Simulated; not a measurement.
# Li2O (111) on Ti(0001): work function and capacitance

Wanted: Δφ, ε and EOT of Li2O (111) on Ti(0001).

Program: an electronic-structure code. Level of theory: plane-wave DFT, PBEsol, built-in PAW. Results are calculated unless marked as measured.

**1. Set-up**

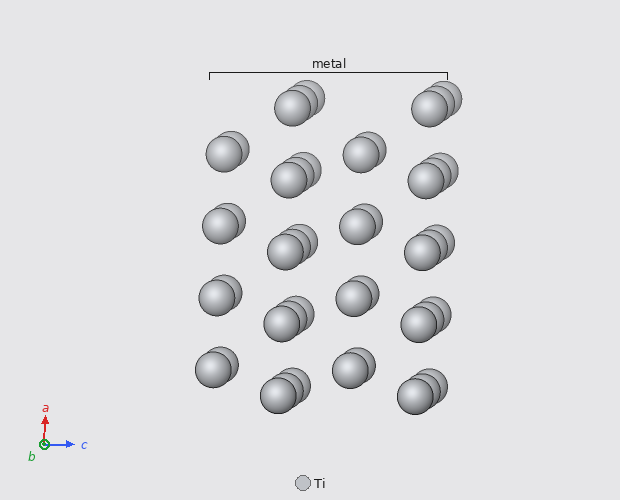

Start, viewed from the side, with the c axis across the page; titanium light grey. 2×1×1 cells are drawn. Some periodic images of atoms are drawn too.

The cell holds 16 atoms: 16 Ti. Cell: a = 5.658 Å, b = 5.658 Å, c = 25.266 Å, α = 90.0°, β = 90.0°, γ = 120.0°. Vacuum lies along c.

**2. The bare metal**

The metal alone, strained to the film's lattice, gives the work function from which the change is counted. The dipole correction removes the false field that a one-sided slab makes across the periodic vacuum, so each face gets a flat vacuum level of its own.

input.yaml reads:

```yaml
crystal:
  lattice:
    - [5.6583213099, 0.0, 0.0]
    - [-2.8291606562, 4.9002499864, 0.0]
    - [0.0, 0.0, 25.2659984038]
  atoms:
    - { symbol: Ti, position: [0.16666667, 0.33333333, 0.3562099489] }
    - { symbol: Ti, position: [0.16666667, 0.83333333, 0.3562099489] }
    - { symbol: Ti, position: [0.66666667, 0.33333333, 0.3562099489] }
    - { symbol: Ti, position: [0.66666667, 0.83333333, 0.3562099489] }
    - { symbol: Ti, position: [0.0, 0.0, 0.452069983] }
    - { symbol: Ti, position: [0.0, 0.5, 0.452069983] }
    - { symbol: Ti, position: [0.5, 0.0, 0.452069983] }
    - { symbol: Ti, position: [0.5, 0.5, 0.452069983] }
    - { symbol: Ti, position: [0.16666667, 0.33333333, 0.547930017] }
    - { symbol: Ti, position: [0.16666667, 0.83333333, 0.547930017] }
    - { symbol: Ti, position: [0.66666667, 0.33333333, 0.547930017] }
    - { symbol: Ti, position: [0.66666667, 0.83333333, 0.547930017] }
    - { symbol: Ti, position: [0.0, 0.0, 0.6437900511] }
    - { symbol: Ti, position: [0.0, 0.5, 0.6437900511] }
    - { symbol: Ti, position: [0.5, 0.0, 0.6437900511] }
    - { symbol: Ti, position: [0.5, 0.5, 0.6437900511] }
kpoints:
  mp_grid: { grid: [6, 6, 1] }
hamiltonian:
  xc: pbesol
scf:
  occupations: { method: fermi_dirac, width: 0.1 }
  convergence: { dr2_threshold: 1.0e-09 }
efield:
  axis: 3
  dipole_correction: true
  ramp_position: 0.97
  ramp_width: 0.06
relax:
  f_tol: 0.01
  max_steps: 90
  constraints: [{ sites: [0, 1, 2, 3, 4, 5, 6, 7] }]
output:
  write_potential: true
  write_density: true
  volumetric_format: npy
```

Command:

```console
$ dft run input.yaml --threads 4 --pin off --max-ram 12288MiB --backend cpu --events-out ev --progress --plain --runs-dir out
```

Numbers of over 12 decimals in the logs are rounded to 6 here.

Output:

```text
Engine: dft, aarch64-unknown-linux-gnu
Pseudopotentials: kind: paw
Pseudopotential: Ti, paw, valence charge 12, recommended cutoff 420 eV (normal), Ti.paw
Functional definition: PBEsol
  exchange = pbesol_x
  correlation = pbesol_c
Crystal: 16 atoms, lattice volume = 700.555 Å³
Basis set: ecut = 420 eV, 13705 PW (Γ), exchange–correlation on 80×80×360 points (8 copies of the dense FFT grid, shifted against one another)
Bands: 116, of which v1, the nominal top of the filled ones, is band 96 counted from 1 (95 counted from 0)
Symmetry: 24 space group operations
k-points: 7 of 36 (time reversal used)
Non-local potential: Ti, projectors of the file, l = 0: 3, l = 1: 2, l = 2: 3, l = 3: 1
PAW form: soft (Blöchl's): semilocal exchange-correlation on the pseudo side does not see the compensation charge
PAW frozen core: Ti, regenerated for the run's functional, and the local potential with it (the file was generated under x = pbe(κ = 0.804, μ = 0.219515), c = pbe(β = 0.066725))
PAW one-centre angular grid: Ti, 590 points (default); XC on 64 Gauss nodes
Initial density: superposition of atomic densities (neutral atoms: chi_scale 0, normalization atom), corrected by the library's trained network
Initial wavefunctions: pseudopotential atomic-orbital guess
Functional: x = pbesol(κ = 0.804, μ = 0.123457), c = pbesol(β = 0.046)
SCF iter   1: F=—  HF=-39574.371732 eV  |F-HF|=—  |Δ(HF+E_count)|=         —  Δρ=9.89e-3  dr2=5.69e0  ethr=1.77e-3  p=-0.000 e·Å  D=-5.04e-14 V/Å  ΔV_dip=0.00 eV  dr2_dipole=7.44e-9  V_vac-E_F(+/−)=4.40/4.40 eV  ⟨swp⟩=8.9  Hψ=3806  notcnv=0
efield: sawtooth ramp at fractional position 0.9700 (set: `efield.ramp_position`, or a place that a band, a saddle search or an elastic batch's reference lends), width 0.0600; the density the first Hamiltonian is built on has a dipole p = -0.000 e·Å; the dipole correction subtracts the counter field D = -5.04e-14 V/Å, which shifts the + side's vacuum level by +0.00 eV against the − side's; the planar-averaged density in the ramp window peaks in size at 3.4e-5 e/Å³
preconditioner: auto → LDOS  [metal: Δε(μ)=0.002 eV  Ē_g=2.154 eV  σ=0.100 eV  W_gap=0.01  n_scr=106 (ndim 8)  ℏωp=11.2 eV  f_vac=0.545  D(μ)=32.74/eV (n_scr^D=304)  β→1.0]
SCF iter   2: F=—  HF=-39574.262545 eV  |F-HF|=—  |Δ(HF+E_count)|=   1.09e-1  Δρ=2.92e-3  dr2=8.15e-2  ethr=1.77e-3  p=-0.000 e·Å  D=-3.63e-5 V/Å  ΔV_dip=0.00 eV  dr2_dipole=1.15e-6  V_vac-E_F(+/−)=4.60/4.60 eV  ⟨swp⟩=2.1  Hψ=971  notcnv=0
SCF iter   3: F=—  HF=-39574.258247 eV  |F-HF|=—  |Δ(HF+E_count)|=   4.30e-3  Δρ=8.27e-4  dr2=5.56e-3  ethr=4.25e-5  p=-0.000 e·Å  D=-1.83e-6 V/Å  ΔV_dip=0.00 eV  dr2_dipole=3.63e-7  V_vac-E_F(+/−)=4.58/4.58 eV  ⟨swp⟩=4.1  Hψ=2074  notcnv=0
SCF iter   4: F=—  HF=-39574.257392 eV  |F-HF|=—  |Δ(HF+E_count)|=   8.55e-4  Δρ=1.74e-4  dr2=2.14e-4  ethr=2.90e-6  p=-0.000 e·Å  D=-4.85e-6 V/Å  ΔV_dip=0.00 eV  dr2_dipole=3.53e-10  V_vac-E_F(+/−)=4.60/4.60 eV  ⟨swp⟩=2.3  Hψ=1168  notcnv=0
SCF iter   5: F=—  HF=-39574.257464 eV  |F-HF|=—  |Δ(HF+E_count)|=   7.10e-5  Δρ=7.44e-5  dr2=5.52e-5  ethr=1.12e-7  p=0.000 e·Å  D=5.07e-6 V/Å  ΔV_dip=-0.00 eV  dr2_dipole=6.64e-8  V_vac-E_F(+/−)=4.60/4.60 eV  ⟨swp⟩=3.4  Hψ=1468  notcnv=0
SCF iter   6: F=—  HF=-39574.257368 eV  |F-HF|=—  |Δ(HF+E_count)|=   9.56e-5  Δρ=2.94e-5  dr2=6.99e-6  ethr=2.87e-8  p=0.000 e·Å  D=1.99e-6 V/Å  ΔV_dip=-0.00 eV  dr2_dipole=3.26e-10  V_vac-E_F(+/−)=4.60/4.60 eV  ⟨swp⟩=2.6  Hψ=1331  notcnv=0
SCF iter   7: F=—  HF=-39574.257483 eV  |F-HF|=—  |Δ(HF+E_count)|=   1.15e-4  Δρ=1.03e-5  dr2=8.84e-7  ethr=3.64e-9  p=0.000 e·Å  D=2.16e-6 V/Å  ΔV_dip=-0.00 eV  dr2_dipole=1.42e-9  V_vac-E_F(+/−)=4.60/4.60 eV  ⟨swp⟩=2.1  Hψ=1142  notcnv=0
SCF iter   8: F=—  HF=-39574.257484 eV  |F-HF|=—  |Δ(HF+E_count)|=   1.10e-6  Δρ=3.15e-6  dr2=8.12e-8  ethr=4.61e-10  p=0.000 e·Å  D=1.51e-6 V/Å  ΔV_dip=-0.00 eV  dr2_dipole=2.27e-10  V_vac-E_F(+/−)=4.60/4.60 eV  ⟨swp⟩=2.7  Hψ=1179  notcnv=0
SCF iter   9: F=—  HF=-39574.257485 eV  |F-HF|=—  |Δ(HF+E_count)|=   8.83e-8  Δρ=8.08e-7  dr2=8.85e-9  ethr=4.23e-11  p=0.000 e·Å  D=1.08e-6 V/Å  ΔV_dip=-0.00 eV  dr2_dipole=4.40e-10  V_vac-E_F(+/−)=4.60/4.60 eV  ⟨swp⟩=3.3  Hψ=1639  notcnv=0
SCF iter  10: F=—  HF=-39574.257485 eV  |F-HF|=—  |Δ(HF+E_count)|=   1.59e-8  Δρ=4.85e-7  dr2=3.11e-9  ethr=1.00e-12  p=0.000 e·Å  D=3.78e-7 V/Å  ΔV_dip=-0.00 eV  dr2_dipole=9.20e-11  V_vac-E_F(+/−)=4.60/4.60 eV  ⟨swp⟩=10.1  Hψ=5334  notcnv=0
SCF iter  11: F=-39574.257485 eV  HF=-39574.257485 eV  |F-HF|=1.48e-9  |Δ(HF+E_count)|=   3.19e-9  Δρ=1.62e-7  dr2=5.34e-10  ethr=1.00e-12  p=0.000 e·Å  D=2.60e-7 V/Å  ΔV_dip=-0.00 eV  dr2_dipole=7.48e-13  V_vac-E_F(+/−)=4.60/4.60 eV  ⟨swp⟩=7.4  Hψ=4868  notcnv=0
SCF 1 converged in 11 iterations: F = -39574.257485 eV  dr2 = 5.34e-10
  greatest PAW one-centre occupation: 0.999 electrons in one spin orbital (limit 2), on the Ti atom at site 7 (counted from 0), in its partial waves of l = 0
relax step   1: F+E_penalty+E_count = -39574.25748452 eV  Δ(F+E_penalty+E_count) = +0.000e0 eV  max|allowed force component| = 5.186e-1 eV/Å  Δτ_max = 0.0000 Å  (11 SCF iters, accepted)
Initial density: handed on by an earlier stage of this run
Initial wavefunctions: those handed on with the density
SCF iter   1: F=—  HF=-39575.030635 eV  |F-HF|=—  |Δ(HF+E_count)|=         —  Δρ=1.40e-2  dr2=1.01e1  ethr=3.10e-3  p=0.000 e·Å  D=3.84e-8 V/Å  ΔV_dip=-0.00 eV  dr2_dipole=1.06e-3  V_vac-E_F(+/−)=4.63/4.63 eV  ⟨swp⟩=5.7  Hψ=2031  notcnv=0
efield: sawtooth ramp at fractional position 0.9700 (set: `efield.ramp_position`, or a place that a band, a saddle search or an elastic batch's reference lends), width 0.0600; the density the first Hamiltonian is built on has a dipole p = 0.000 e·Å; the dipole correction subtracts the counter field D = 3.84e-8 V/Å, which shifts the + side's vacuum level by -0.00 eV against the − side's; the planar-averaged density in the ramp window peaks in size at 2.5e-6 e/Å³
preconditioner: auto → LDOS  [metal: Δε(μ)=0.015 eV  Ē_g=2.230 eV  σ=0.100 eV  W_gap=0.04  n_scr=106 (ndim 8)  ℏωp=11.2 eV  f_vac=0.555  D(μ)=31.07/eV (n_scr^D=292)  β→1.0]
SCF iter   2: F=—  HF=-39574.684834 eV  |F-HF|=—  |Δ(HF+E_count)|=   3.46e-1  Δρ=6.73e-3  dr2=1.56e0  ethr=3.10e-3  p=0.054 e·Å  D=1.39e-2 V/Å  ΔV_dip=-0.35 eV  dr2_dipole=1.72e-1  V_vac-E_F(+/−)=4.27/4.62 eV  ⟨swp⟩=2.1  Hψ=1294  notcnv=0
[...]
efield: sawtooth ramp at fractional position 0.9700 (set: `efield.ramp_position`, or a place that a band, a saddle search or an elastic batch's reference lends), width 0.0600; the density the first Hamiltonian is built on has a dipole p = -0.002 e·Å; the dipole correction subtracts the counter field D = -6.30e-4 V/Å, which shifts the + side's vacuum level by +0.02 eV against the − side's; the planar-averaged density in the ramp window peaks in size at 3.9e-6 e/Å³
preconditioner: auto → LDOS  [metal: Δε(μ)=0.008 eV  Ē_g=2.196 eV  σ=0.100 eV  W_gap=0.02  n_scr=106 (ndim 8)  ℏωp=11.2 eV  f_vac=0.553  D(μ)=31.39/eV (n_scr^D=292)  β→1.0]
SCF iter   2: F=—  HF=-39574.525495 eV  |F-HF|=—  |Δ(HF+E_count)|=   8.15e-2  Δρ=1.53e-3  dr2=6.01e-2  ethr=2.51e-3  p=-0.010 e·Å  D=-2.58e-3 V/Å  ΔV_dip=0.07 eV  dr2_dipole=2.62e-3  V_vac-E_F(+/−)=4.69/4.62 eV  ⟨swp⟩=1.0  Hψ=812  notcnv=0
SCF iter   3: F=—  HF=-39574.523439 eV  |F-HF|=—  |Δ(HF+E_count)|=   2.06e-3  Δρ=6.82e-4  dr2=7.87e-3  ethr=3.13e-5  p=-0.005 e·Å  D=-1.36e-3 V/Å  ΔV_dip=0.03 eV  dr2_dipole=4.67e-9  V_vac-E_F(+/−)=4.65/4.62 eV  ⟨swp⟩=2.1  Hψ=1054  notcnv=0
SCF iter   4: F=—  HF=-39574.522694 eV  |F-HF|=—  |Δ(HF+E_count)|=   7.45e-4  Δρ=1.48e-4  dr2=3.11e-4  ethr=4.10e-6  p=-0.004 e·Å  D=-1.10e-3 V/Å  ΔV_dip=0.03 eV  dr2_dipole=1.09e-6  V_vac-E_F(+/−)=4.65/4.62 eV  ⟨swp⟩=2.0  Hψ=1209  notcnv=0
SCF iter   5: F=—  HF=-39574.522708 eV  |F-HF|=—  |Δ(HF+E_count)|=   1.37e-5  Δρ=6.27e-5  dr2=1.06e-4  ethr=1.62e-7  p=-0.003 e·Å  D=-8.38e-4 V/Å  ΔV_dip=0.02 eV  dr2_dipole=9.10e-6  V_vac-E_F(+/−)=4.64/4.62 eV  ⟨swp⟩=3.4  Hψ=1613  notcnv=0
SCF iter   6: F=—  HF=-39574.522706 eV  |F-HF|=—  |Δ(HF+E_count)|=   1.52e-6  Δρ=2.87e-5  dr2=1.68e-5  ethr=5.50e-8  p=-0.002 e·Å  D=-6.35e-4 V/Å  ΔV_dip=0.02 eV  dr2_dipole=2.22e-7  V_vac-E_F(+/−)=4.63/4.62 eV  ⟨swp⟩=2.0  Hψ=1018  notcnv=0
SCF iter   7: F=—  HF=-39574.522778 eV  |F-HF|=—  |Δ(HF+E_count)|=   7.15e-5  Δρ=8.29e-6  dr2=1.08e-6  ethr=8.75e-9  p=-0.002 e·Å  D=-4.67e-4 V/Å  ΔV_dip=0.01 eV  dr2_dipole=5.33e-8  V_vac-E_F(+/−)=4.63/4.62 eV  ⟨swp⟩=2.4  Hψ=1207  notcnv=0
SCF iter   8: F=—  HF=-39574.522878 eV  |F-HF|=—  |Δ(HF+E_count)|=   1.01e-4  Δρ=3.81e-6  dr2=2.05e-7  ethr=5.60e-10  p=-0.002 e·Å  D=-4.02e-4 V/Å  ΔV_dip=0.01 eV  dr2_dipole=2.50e-12  V_vac-E_F(+/−)=4.63/4.62 eV  ⟨swp⟩=3.6  Hψ=1874  notcnv=0
SCF iter   9: F=—  HF=-39574.522879 eV  |F-HF|=—  |Δ(HF+E_count)|=   2.42e-7  Δρ=1.46e-6  dr2=2.22e-8  ethr=1.07e-10  p=-0.001 e·Å  D=-3.82e-4 V/Å  ΔV_dip=0.01 eV  dr2_dipole=6.50e-9  V_vac-E_F(+/−)=4.63/4.62 eV  ⟨swp⟩=2.9  Hψ=1596  notcnv=0
SCF iter  10: F=—  HF=-39574.522879 eV  |F-HF|=—  |Δ(HF+E_count)|=   3.71e-8  Δρ=3.67e-7  dr2=1.06e-9  ethr=1.16e-11  p=-0.001 e·Å  D=-3.77e-4 V/Å  ΔV_dip=0.01 eV  dr2_dipole=6.27e-12  V_vac-E_F(+/−)=4.63/4.62 eV  ⟨swp⟩=3.0  Hψ=1821  notcnv=0
SCF iter  11: F=-39574.522879 eV  HF=-39574.522879 eV  |F-HF|=1.13e-9  |Δ(HF+E_count)|=   2.70e-9  Δρ=1.35e-7  dr2=3.21e-10  ethr=1.00e-12  p=-0.001 e·Å  D=-3.76e-4 V/Å  ΔV_dip=0.01 eV  dr2_dipole=5.73e-11  V_vac-E_F(+/−)=4.63/4.62 eV  ⟨swp⟩=9.1  Hψ=4764  notcnv=0
SCF 4 converged in 11 iterations: F = -39574.522879 eV  dr2 = 3.21e-10
relax step   4: F+E_penalty+E_count = -39574.52287869 eV  Δ(F+E_penalty+E_count) = -1.090e-2 eV  max|allowed force component| = 7.496e-3 eV/Å  Δτ_max = 0.0442 Å  (11 SCF iters, accepted)
NSCF: frozen V_eff on 7 k-points
the band table was solved once a step of the walk had ended and its energy, with any forces and stress, was formed, with the checks that follow a solve (3591 applications of the Hamiltonian). They found nothing against the state; the energy, forces and stress were not computed again (output.eigenvalues in the input reference)
SCF converged after 11 iterations
Free energy (F): -39574.522879 eV
Harris-Foulkes:  -39574.522879 eV  (|F-HF|=1.13e-9)
Internal energy: -39573.512303 eV  (E = F + TS)
E sigma→0 (E₀):  -39574.017591 eV
Entropy (-TS):   -1.010575 eV (-63.161 meV/atom)
Fermi energy:    2.542150 eV
Dipole field:    D = -0.000381 V/Å  (p = -0.001475 e·Å, saw-weighted, corrected)
Work function:   Φ+ = 4.6253 eV   Φ− = 4.6157 eV
Levels:          The Fermi level and band energies are counted from a zero that moves with the ramp; work functions are not
--- Per-component energies (eV) ---
  E_band       = -4553.876620
  E_kinetic    = 4368.057528
  E_local      = -217271.041768  (includes V_loc(G=0)·N_el)
  E_nonlocal   = 160.736709
  E_hartree    = 106432.446955
  E_xc         = -1543.082458
  E_vxc        = -1938.648174  (∫ρ·V_xc dr)
  E_paw        = -16365.738587  (= ΣΔE_a)
  E_vpaw       = -2737.872836  (= ΣTr[D̂ρ^β])
  E_aug_tail   = 0.001925  (compensation charges beyond the density's cutoff)
  E_efield     = 0.000000  (sawtooth field / dipole correction)
  E_vefield    = -0.004550  (∫n·V_field dr)
  E_ewald      = 84642.877244
  E_core_change = 2.230149  (= ΣΔE_core)
  E_smearing   = -1.010575  (= −TS)
  E_closure    = 0.000000  (closes the sum)
  Σ components = -39574.522879   (vs F -39574.522879, Δ=0.00e0)
--- Forces (eV/Å), atoms counted from 1 ---
  atom   1  Ti     0.00000000    -0.00000000     0.52474424
  atom   2  Ti     0.00000000     0.00000000     0.52474424
  atom   3  Ti     0.00000000    -0.00000000     0.52474424
  atom   4  Ti     0.00000000    -0.00000000     0.52474424
  atom   5  Ti    -0.00000000    -0.00000000    -0.52266152
  atom   6  Ti    -0.00000000    -0.00000000    -0.52266152
  atom   7  Ti    -0.00000000     0.00000000    -0.52266152
  atom   8  Ti    -0.00000000    -0.00000000    -0.52266152
  atom   9  Ti     0.00000000     0.00000000     0.00541527
  atom  10  Ti     0.00000000     0.00000000     0.00541527
  atom  11  Ti     0.00000000     0.00000000     0.00541527
  atom  12  Ti     0.00000000     0.00000000     0.00541527
  atom  13  Ti    -0.00000000    -0.00000000    -0.00749570
  atom  14  Ti     0.00000000    -0.00000000    -0.00749570
  atom  15  Ti    -0.00000000    -0.00000000    -0.00749570
  atom  16  Ti    -0.00000000    -0.00000000    -0.00749570
  max |Σ_I F_I| component: 9.16e-6 eV/Å
--- Band table (eV; the first three rows and the last of 7) ---
  k-point 0: bands = [... 92 lower, 2.5496, 2.5496, 2.6468, 2.9013, 3.1928, 3.1928, 3.1928, 3.3419, ... 16 higher]
  k-point 1: bands = [... 92 lower, 2.5560, 2.5677, 2.5953, 2.7713, 2.9982, 2.9982, 3.0184, 3.1464, ... 16 higher]
  k-point 2: bands = [... 92 lower, 2.4815, 2.4815, 2.5936, 2.6040, 2.6040, 2.6703, 2.6714, 2.8317, ... 16 higher]
  k-point 6: bands = [... 92 lower, 2.1172, 2.1172, 2.1172, 2.2144, 2.2144, 2.2144, 2.5084, 2.5209, ... 16 higher]
--- Relaxed structure (4 steps of the walk, 3 accepted, 0 SCFs on fresh bases) ---
  F+E_penalty+E_count = -39574.52287869 eV   max|allowed force component| = 7.496e-3 eV/Å
  atoms:
    - { symbol: Ti, position: [0.166667, 0.333333, 0.356210] }
    - { symbol: Ti, position: [0.166667, 0.833333, 0.356210] }
    - { symbol: Ti, position: [0.666667, 0.333333, 0.356210] }
    - { symbol: Ti, position: [0.666667, 0.833333, 0.356210] }
    - { symbol: Ti, position: [-1.8070036345955176e-17, 1.0408341062655996e-17, 0.452070] }
    - { symbol: Ti, position: [0.0, 0.5, 0.452070] }
    - { symbol: Ti, position: [0.5, 1.0408341049731299e-17, 0.452070] }
    - { symbol: Ti, position: [0.5, 0.500000, 0.452070] }
    - { symbol: Ti, position: [0.166667, 0.333333, 0.547149] }
    - { symbol: Ti, position: [0.166667, 0.833333, 0.547149] }
    - { symbol: Ti, position: [0.666667, 0.333333, 0.547149] }
    - { symbol: Ti, position: [0.666667, 0.833333, 0.547149] }
    - { symbol: Ti, position: [-2.153017456507073e-17, 1.1273375617625984e-17, 0.634723] }
    - { symbol: Ti, position: [0.0, 0.5, 0.634723] }
    - { symbol: Ti, position: [0.5, 1.1273375605539164e-17, 0.634723] }
    - { symbol: Ti, position: [0.5, 0.500000, 0.634723] }
```

Elapsed: 79 s, on 4 threads of Arm Neoverse V1, shared host; peak memory 1.9 GiB.

The steps of the relaxation:

| step | energy less that of the first step (eV) | largest force component (eV/Å) |
| --- | --- | --- |
| 1 | 0.0000 | 0.5186 |
| 2 | -0.2545 | 0.1318 |
| 3 | -0.2530 | 0.1335 |
| 4 | -0.2654 | 0.0075 |

Relaxation step 3 was tried and not accepted.

Forces are held to the 24 operations that the run works with; a distortion that breaks them can't arise in this run.

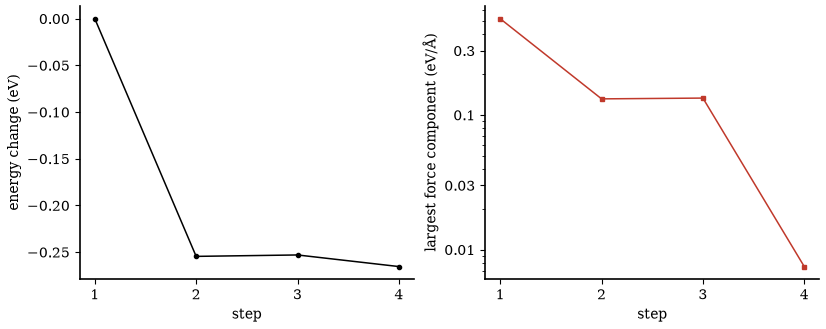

Energy and largest force along the relaxation.

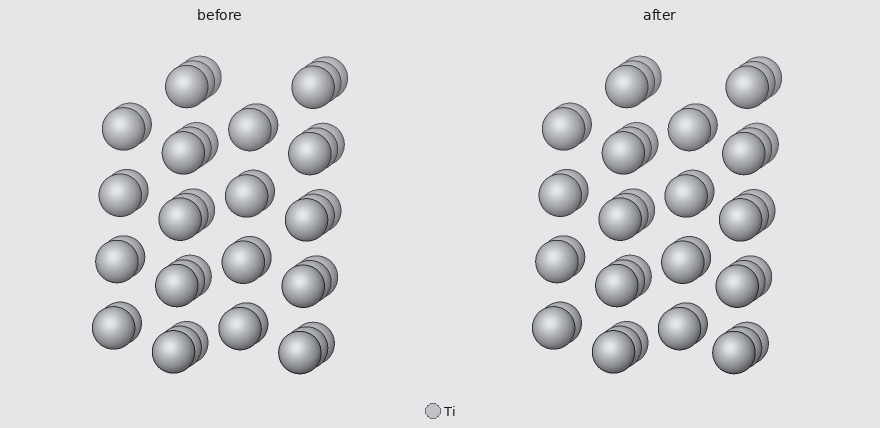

Before and after, at one scale.

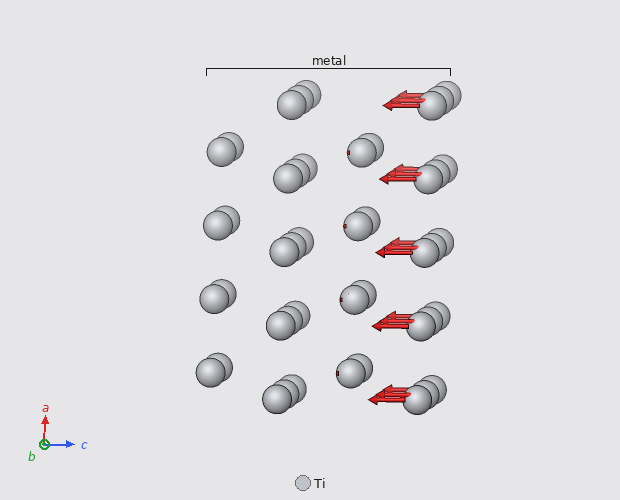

Displacements in the relaxation, exaggerated; the longest in the cell stands for 0.23 Å. 2×1×1 cells are drawn. Some periodic images of atoms are drawn too.

The atoms that moved most (Å):

| atom | dx | dy | dz | length |
| --- | --- | --- | --- | --- |
| Ti13 | 0.000 | 0.000 | -0.229 | 0.229 |
| Ti14 | 0.000 | 0.000 | -0.229 | 0.229 |
| Ti15 | 0.000 | 0.000 | -0.229 | 0.229 |
| Ti16 | 0.000 | 0.000 | -0.229 | 0.229 |
| Ti9 | 0.000 | 0.000 | -0.020 | 0.020 |
| Ti10 | 0.000 | 0.000 | -0.020 | 0.020 |
| Ti11 | 0.000 | 0.000 | -0.020 | 0.020 |
| Ti12 | 0.000 | 0.000 | -0.020 | 0.020 |

Final coordinates:

```cif
data_structure
_symmetry_space_group_name_H-M 'P 1'
_symmetry_Int_Tables_number 1
_cell_length_a 5.6583
_cell_length_b 5.6583
_cell_length_c 25.2660
_cell_angle_alpha 90.000
_cell_angle_beta 90.000
_cell_angle_gamma 120.000
_cell_volume 700.56
loop_
_atom_site_label
_atom_site_type_symbol
_atom_site_fract_x
_atom_site_fract_y
_atom_site_fract_z
_atom_site_occupancy
Ti1 Ti 0.16667 0.33333 0.35621 1
Ti2 Ti 0.16667 0.83333 0.35621 1
Ti3 Ti 0.66667 0.33333 0.35621 1
Ti4 Ti 0.66667 0.83333 0.35621 1
Ti5 Ti 0.00000 0.00000 0.45207 1
Ti6 Ti 0.00000 0.50000 0.45207 1
Ti7 Ti 0.50000 0.00000 0.45207 1
Ti8 Ti 0.50000 0.50000 0.45207 1
Ti9 Ti 0.16667 0.33333 0.54715 1
Ti10 Ti 0.16667 0.83333 0.54715 1
Ti11 Ti 0.66667 0.33333 0.54715 1
Ti12 Ti 0.66667 0.83333 0.54715 1
Ti13 Ti 0.00000 0.00000 0.63472 1
Ti14 Ti 0.00000 0.50000 0.63472 1
Ti15 Ti 0.50000 0.00000 0.63472 1
Ti16 Ti 0.50000 0.50000 0.63472 1
```

Numbers from this step:

| Quantity | Value |
| --- | --- |
| energy at zero smearing | -39574.0176 eV |
| work function, upper face | 4.625 eV |
| dipole along the normal | -0.001475 e·Å |

(Part 1 of 5 ends here.)

[Logs are printed without paths, hosts, clocks, repeated set-up lines and the standing remarks that a program may print on its own settings, such as how far it seeks lower states.]

[Hosts, paths, dates, database ids (printed as entryN), source tags and the programs' standing remarks are cut or masked in the printed files.]

[Maps of the electrostatic potential energy from the program leave out the sawtooth potential of an applied field or a dipole correction, so their vacuum need not be flat; planar profiles and work functions include it.]
